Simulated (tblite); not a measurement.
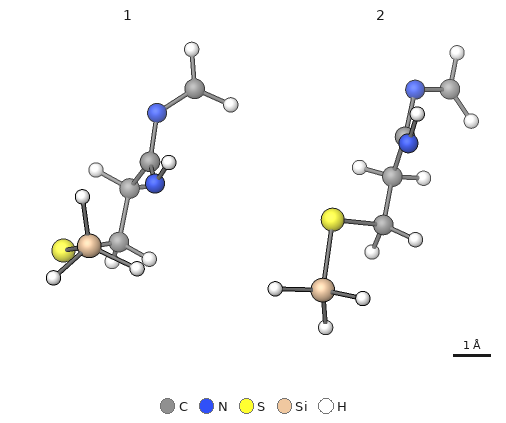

Two geometries of C4H10N2SSi, drawn at one scale. One is the start of a relaxation, the other its converged end. The picture is a ball-and-stick view, seen from a free direction.

These are results of GFN2-xTB geometry optimisation, gas phase in tblite, not measurements. 

Which one is relaxed?

Structure 1 is the relaxed one. The atom that moves furthest after the best rigid fit is an H atom (2.88 Å). By element the largest moves are H 2.88 Å, S 1.34 Å, Si 1.33 Å, N 1.14 Å, C 0.94 Å. Some distances before and after: N–Si 4.669 → 2.667 Å, C–N 1.450 → 1.365 Å, H–N 1.053 → 1.016 Å, H–Si 1.485 → 1.451 Å. Bond angles that change, for instance: C–N–C 115.5° → 131.6°, H–Si–H 108.5° → 119.7°, S–Si–H 106.7° → 99.8°. Among other motions, groups turn about C–S by about 90°, C–N by about 40°. After 293 geometry steps the energy has fallen by 17.4 kcal/mol. Cost: 2.5 s on 1 thread of Intel(R) Xeon(R) Platinum 8488C, with other jobs on the host.
